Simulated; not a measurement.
## Electronic structure of C2H7AlB (doublet) in real space

Input

```
crystal:
  periodic: [false, false, false]
  atoms:
    - {symbol: C, position_ang: [-1.167370, 1.131756, -0.228520]}
    - {symbol: C, position_ang: [-1.210830, 0.301706, -1.393790]}
    - {symbol: Al, position_ang: [-0.086247, -0.672488, 0.250855]}
    - {symbol: B, position_ang: [-2.035633, 0.971126, 1.029600]}
    - {symbol: H, position_ang: [-1.893154, 1.735498, 1.959213]}
    - {symbol: H, position_ang: [-2.860438, 0.080580, 1.087269]}
    - {symbol: H, position_ang: [-0.409449, 1.937255, -0.260867]}
    - {symbol: H, position_ang: [-0.634778, 0.548654, -2.299726]}
    - {symbol: H, position_ang: [-2.023265, -0.436080, -1.512437]}
    - {symbol: H, position_ang: [-0.820247, -2.007123, 0.668019]}
    - {symbol: H, position_ang: [1.460394, -0.345310, 0.341259]}
basis:
  gaussian: {orbitals: def2-TZVPD}
magnetization: {spin_polarized: true, initial_magnetization: 1}
hamiltonian: {xc: pbe0}
output: {forces: true, orbitals: {seedname: orbitals}}
```

Command:

```sh
dft run input.yaml --threads 2 --pin off --max-ram 4350MiB --events-out events.jsonl --progress --plain --runs-dir runs
```

Geometry: BLYP-D3(BJ)/def2-SVP.

Level of theory: isolated molecule in a Gaussian basis; Kohn-Sham density functional theory, functional PBE0.

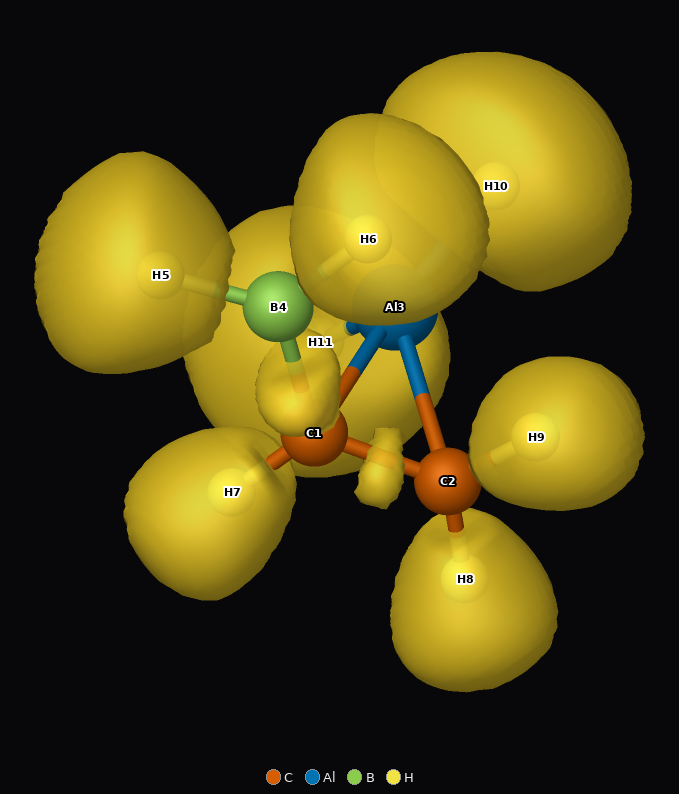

Figure 1. Isosurface of the electron localisation function at 0.85 (yellow), seen at an oblique angle. Only the valence region is drawn (cores and ρ < 0.01 e/Å³ removed).

**Identify the bonds, lone pairs and shells in this picture.**

The ELF exceeds this value in one region between bonded B–C atoms (shared pairs), one region between bonded C–C atoms (shared pairs) and seven regions around hydrogen nuclei.


C–C (1.43 Å): the ELF peaks at about 0.95 between the atoms (a covalent bond). C–B (1.54 Å): the ELF peaks at about 0.95 between the atoms: localised, covalent bonding.

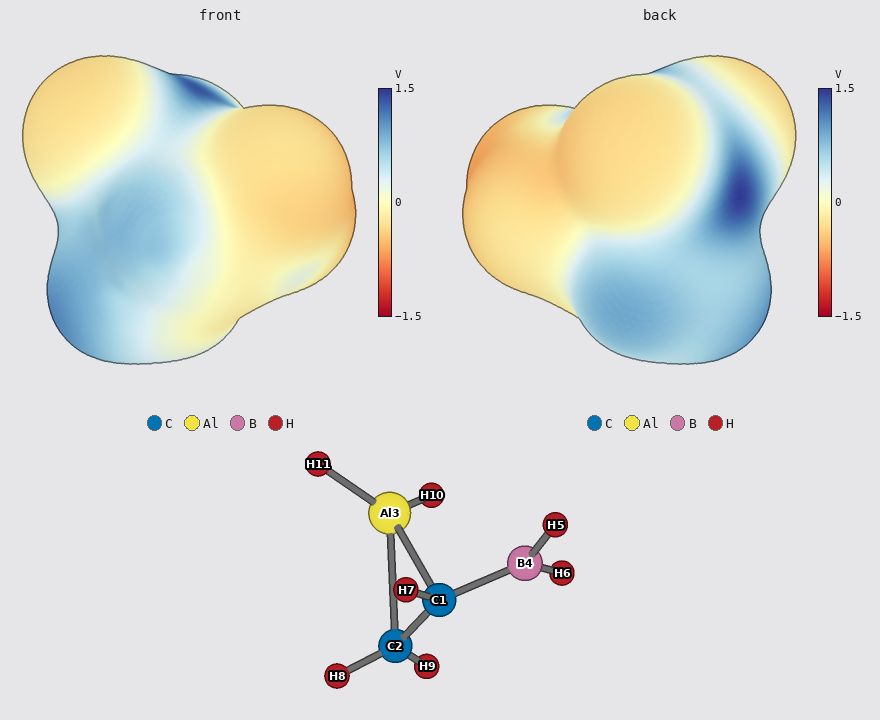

Figure 2. The molecular electrostatic potential painted on the density surface at 0.001 e/bohr³, seen from the front and from behind; red is negative and blue positive. The bare structure is drawn below in the same view.

**Which sites attract a positive test charge, and which a negative one?**

A positive charge is drawn to the negative regions and a negative charge to the positive ones. The most negative region (about −0.6 V) lies over H5, the most positive (about +1.4 V) over Al3.

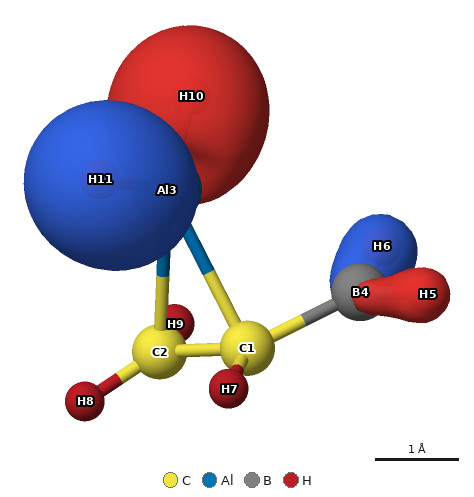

Figure 3. The HOMO (β) at ±0.15 Å⁻³ᐟ² (blue and red are the two phases), seen at a tilt.

**Describe this orbital and give its energy.**

Its weight (Hirshfeld) is mainly on Al3 (about 30 %), H11 (about 30 %) and H10 (about 25 %). Its energy is −8.63 eV.

The run behind this (11 atoms in its input) took 13 s of wall time on 2 threads of Intel Xeon Platinum 8488C (Sapphire Rapids). The host was shared with other jobs. The program was a development build.
